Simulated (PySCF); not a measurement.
# Run report: C6H7Al, geometry relaxation

The run: geometry relaxation of C6H7Al, SMILES [AlH2][c]1ccccc1. Method and program: PBE0-D3(BJ)/ma-def2-SVP geometry optimisation, gas phase (PySCF 2.14.0).

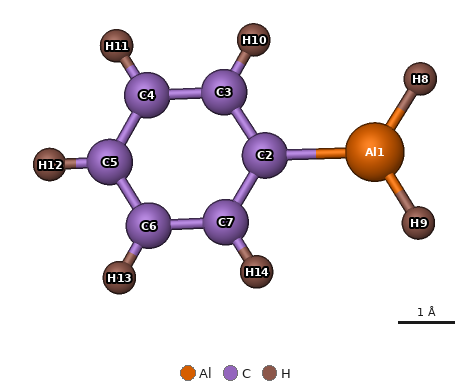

**Figure 1.** The structure as given in the input (ball-and-stick view, seen at a tilt; atoms are numbered from 1 in the order of the input). Sticks mark near contacts. Bond lengths as drawn: Al–C 1.98 Å, Al–H 1.55 Å, C–C 1.38 to 1.40 Å and C–H 1.08 to 1.09 Å.

**Input**
```
{"job": {"xc": "PBE0", "basis": "ma-def2-SVP", "d3": "d3bj", "grid": 1, "kind": "geom"}, "charge": 0, "multiplicity": 1}
Al     2.720199    -0.212116    -0.012483
C      0.743779    -0.050459    -0.029433
C      0.096019     1.104119    -0.483985
C     -1.283467     1.208943    -0.462918
C     -2.048092     0.156266     0.015230
C     -1.432638    -0.999847     0.469198
C     -0.052863    -1.098855     0.446281
H      3.637713     0.935077    -0.518545
H      3.409656    -1.496329     0.524046
H      0.698096     1.927667    -0.855435
H     -1.766806     2.109805    -0.815096
H     -3.125758     0.237424     0.034889
H     -2.031882    -1.819654     0.840568
H      0.434746    -2.002077     0.802145
```

The first line tells a small driver script what to run in PySCF; the rest is the geometry in Å.

Command:
```bash
OMP_NUM_THREADS=1 python <driver script> task.json out
```

**Log**
```
step   0  E = -474.63686032  max force = 0.017003
step   1  E = -474.63918626  max force = 0.003940
step   2  E = -474.63919335  max force = 0.003397
step   3  E = -474.63931809  max force = 0.000910
step   4  E = -474.63929946  max force = 0.001549
step   5  E = -474.63934269  max force = 0.000242
step   6  E = -474.63934348  max force = 0.000114
optimisation converged
```

**Trajectory as extended XYZ (Å, eV, eV/Å), 7 frames, from step=0 to step=6**
```
14
Properties=species:S:1:pos:R:3:forces:R:3 step=0 energy=-12915.52683
Al    2.7202   -0.2121   -0.0125   -0.8154   0.0968  -0.0273
C     0.7438   -0.0505   -0.0294    0.8743  -0.0839   0.0342
C     0.0960    1.1041   -0.4840    0.3256  -0.0353  -0.0042
C    -1.2835    1.2089   -0.4629   -0.0843   0.1088  -0.0355
C    -2.0481    0.1563    0.0152   -0.0428  -0.0058  -0.0019
C    -1.4326   -0.9999    0.4692   -0.1140  -0.0868   0.0409
C    -0.0529   -1.0989    0.4463    0.3230  -0.0249  -0.0168
H     3.6377    0.9351   -0.5185    0.2167   0.4934  -0.2182
H     3.4097   -1.4963    0.5241    0.1228  -0.5315   0.2213
H     0.6981    1.9277   -0.8554    0.0719   0.3336  -0.1431
H    -1.7668    2.1098   -0.8151   -0.1918   0.3682  -0.1494
H    -3.1258    0.2374    0.0349   -0.4510   0.0324   0.0053
H    -2.0319   -1.8196    0.8406   -0.2413  -0.3381   0.1536
H     0.4348   -2.0021    0.8022    0.0063  -0.3268   0.1411
14
Properties=species:S:1:pos:R:3:forces:R:3 step=1 energy=-12915.59012
Al    2.7087   -0.2102   -0.0840    0.2026  -0.0661   0.0616
C     0.7706   -0.0618    0.0021   -0.0003   0.0364  -0.1079
C     0.1220    1.1007   -0.4570   -0.0115   0.0750   0.0101
C    -1.2674    1.2166   -0.4381   -0.0251   0.0434  -0.0225
C    -2.0443    0.1620    0.0410   -0.0656   0.0195   0.0009
C    -1.4301   -1.0027    0.4999   -0.0022  -0.0571   0.0158
C    -0.0399   -1.1098    0.4770   -0.0132  -0.0376   0.0575
H     3.5727    1.0127   -0.6630   -0.1054  -0.1386   0.0584
H     3.3955   -1.5641    0.4365   -0.0430   0.1487  -0.0673
H     0.7133    1.9418   -0.8377   -0.0136  -0.0308   0.0052
H    -1.7488    2.1303   -0.7988    0.0172  -0.0190   0.0076
H    -3.1348    0.2480    0.0563    0.0283  -0.0002  -0.0011
H    -2.0383   -1.8310    0.8749    0.0135   0.0189  -0.0074
H     0.4191   -2.0349    0.8422    0.0185   0.0075  -0.0109
14
Properties=species:S:1:pos:R:3:forces:R:3 step=2 energy=-12915.59031
Al    2.7111   -0.2121    0.0477    0.0714   0.0452  -0.0955
C     0.7725   -0.0570   -0.0411   -0.0646  -0.0341   0.1747
C     0.1213    1.1047   -0.5002   -0.0099  -0.0191  -0.0585
C    -1.2699    1.2128   -0.4908    0.0199   0.0118   0.0064
C    -2.0461    0.1556   -0.0138   -0.0092  -0.0170  -0.0019
C    -1.4295   -1.0073    0.4506   -0.0158   0.0100   0.0109
C    -0.0380   -1.1060    0.4381   -0.0225  -0.0364  -0.0548
H     3.6010    1.0055   -0.4675    0.0128  -0.0245   0.0215
H     3.3660   -1.5459    0.6273   -0.0344   0.0400  -0.0071
H     0.7087    1.9480   -0.8788    0.0169  -0.0054   0.0151
H    -1.7516    2.1256   -0.8530    0.0100  -0.0222   0.0052
H    -3.1368    0.2391   -0.0018    0.0259  -0.0031  -0.0035
H    -2.0366   -1.8362    0.8262    0.0156   0.0184  -0.0107
H     0.4261   -2.0278    0.8087   -0.0161   0.0363  -0.0014
14
Properties=species:S:1:pos:R:3:forces:R:3 step=3 energy=-12915.59370
Al    2.7157   -0.1917    0.0094   -0.0468  -0.0265  -0.0158
C     0.7696   -0.0672   -0.0176   -0.0009   0.0425   0.0359
C     0.1226    1.0947   -0.4833    0.0024  -0.0172  -0.0091
C    -1.2675    1.2075   -0.4785   -0.0034  -0.0112   0.0034
C    -2.0475    0.1520   -0.0039    0.0127   0.0030  -0.0026
C    -1.4353   -1.0117    0.4632    0.0072   0.0059  -0.0028
C    -0.0444   -1.1155    0.4553    0.0066   0.0086  -0.0205
H     3.5830    1.0284   -0.5231    0.0122   0.0360  -0.0134
H     3.3972   -1.5136    0.5674    0.0209  -0.0373   0.0191
H     0.7169    1.9345   -0.8593   -0.0042   0.0027   0.0036
H    -1.7459    2.1198   -0.8440   -0.0015   0.0034  -0.0030
H    -3.1372    0.2373    0.0032   -0.0056   0.0002  -0.0025
H    -2.0450   -1.8389    0.8356   -0.0043  -0.0034   0.0005
H     0.4158   -2.0367    0.8274    0.0046  -0.0066   0.0073
14
Properties=species:S:1:pos:R:3:forces:R:3 step=4 energy=-12915.59320
Al    2.7105   -0.2415   -0.0530   -0.0083   0.0521   0.0310
C     0.7709   -0.0489    0.0059    0.0079  -0.0797  -0.0723
C     0.1245    1.1120   -0.4611    0.0039   0.0122   0.0396
C    -1.2655    1.2256   -0.4530    0.0070  -0.0018  -0.0074
C    -2.0455    0.1707    0.0220    0.0023  -0.0040   0.0073
C    -1.4336   -0.9934    0.4887   -0.0072   0.0024  -0.0094
C    -0.0431   -1.0981    0.4768    0.0022   0.0161   0.0412
H     3.5882    0.9574   -0.6219    0.0136   0.0038  -0.0103
H     3.3775   -1.5883    0.4705   -0.0092  -0.0079  -0.0032
H     0.7178    1.9513   -0.8385    0.0084   0.0053  -0.0114
H    -1.7437    2.1374   -0.8197   -0.0033   0.0054  -0.0009
H    -3.1352    0.2557    0.0279   -0.0058   0.0011   0.0008
H    -2.0437   -1.8207    0.8601   -0.0027  -0.0038   0.0028
H     0.4184   -2.0201    0.8469   -0.0088  -0.0012  -0.0077
14
Properties=species:S:1:pos:R:3:forces:R:3 step=5 energy=-12915.59437
Al    2.7132   -0.2150   -0.0214    0.0124  -0.0014   0.0047
C     0.7701   -0.0604   -0.0054   -0.0003   0.0004  -0.0054
C     0.1247    1.1018   -0.4716    0.0003   0.0033  -0.0016
C    -1.2653    1.2160   -0.4667   -0.0007   0.0029   0.0012
C    -2.0464    0.1617    0.0082   -0.0029   0.0003  -0.0016
C    -1.4355   -1.0022    0.4763    0.0000  -0.0015   0.0029
C    -0.0448   -1.1074    0.4678   -0.0005  -0.0035   0.0014
H     3.5843    0.9979   -0.5754   -0.0064  -0.0100   0.0039
H     3.3892   -1.5516    0.5200   -0.0036   0.0106  -0.0042
H     0.7193    1.9408   -0.8487   -0.0006  -0.0015   0.0000
H    -1.7428    2.1284   -0.8334    0.0010  -0.0006  -0.0004
H    -3.1362    0.2474    0.0135    0.0008   0.0003  -0.0004
H    -2.0464   -1.8289    0.8485    0.0000   0.0006  -0.0003
H     0.4145   -2.0296    0.8396    0.0004   0.0003  -0.0002
14
Properties=species:S:1:pos:R:3:forces:R:3 step=6 energy=-12915.59440
Al    2.7137   -0.2126   -0.0096   -0.0058  -0.0001  -0.0025
C     0.7700   -0.0612   -0.0066   -0.0009   0.0001   0.0014
C     0.1253    1.1004   -0.4752   -0.0001  -0.0014   0.0025
C    -1.2648    1.2146   -0.4725    0.0004  -0.0018  -0.0012
C    -2.0466    0.1607    0.0020    0.0016   0.0004   0.0008
C    -1.4365   -1.0029    0.4722    0.0001   0.0006  -0.0018
C    -0.0457   -1.1081    0.4659    0.0004   0.0024   0.0009
H     3.5854    1.0001   -0.5590    0.0032   0.0047  -0.0018
H     3.3891   -1.5457    0.5372    0.0018  -0.0048   0.0032
H     0.7205    1.9392   -0.8518    0.0003   0.0000  -0.0004
H    -1.7416    2.1267   -0.8407    0.0002   0.0000  -0.0006
H    -3.1364    0.2466    0.0059   -0.0002   0.0000  -0.0010
H    -2.0479   -1.8292    0.8441   -0.0005   0.0000   0.0001
H     0.4131   -2.0298    0.8396   -0.0002  -0.0004   0.0003
```

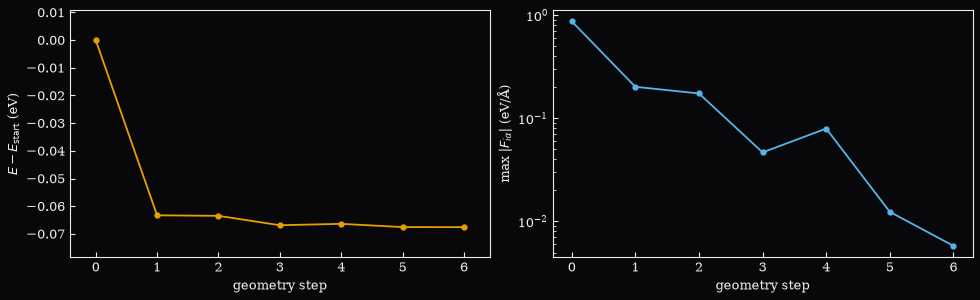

**Figure 2.** Progress of the relaxation, step by step (steps are counted from 0).

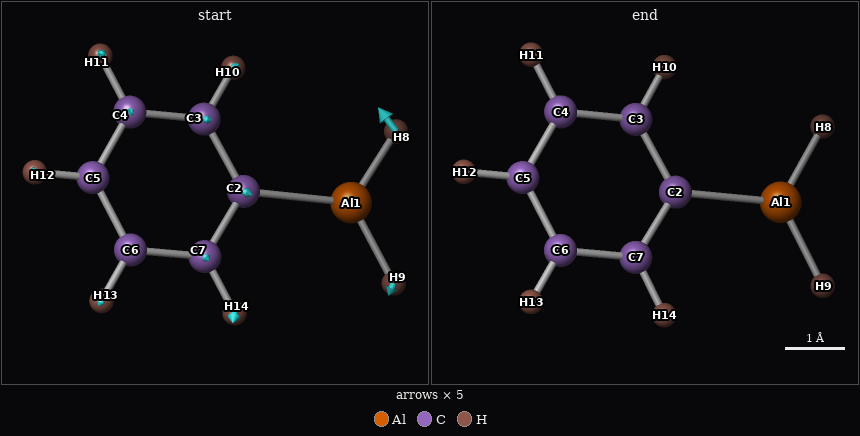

**Figure 3.** Before (left) and after (right) the relaxation, at one scale (ball-and-stick view, seen at a tilt). The teal arrows give the displacements, magnified 5 times. H8 moves most after the best rigid fit: 0.10 Å. By element the largest moves are H 0.10 Å, C 0.03 Å, Al 0.01 Å. Among the contacts that change: Al1–H8 1.554 → 1.591 Å, Al1–C2 1.983 → 1.950 Å, C4–H11 1.081 → 1.093 Å, C3–C4 1.384 → 1.395 Å. Among the angles that change: H8–Al1–H9 117.4° → 121.6°, C2–Al1–H8 121.7° → 119.2°. After 6 geometry steps the energy has fallen by 0.068 eV. The largest force component goes from 0.87 to 0.0058 eV/Å. (Atoms are counted from 1 in the order of the input.)

**Key numbers**

- outcome: converged
- total energy: −474.639343 hartree
- dipole moment: 0.99 D
- point group: C2v
- hardware: 1 CPU thread, shared host
- wall time: 66 s
- peak memory: 0.65 GiB

Hardware: one thread of Arm Neoverse V1. The machine was shared with other jobs.
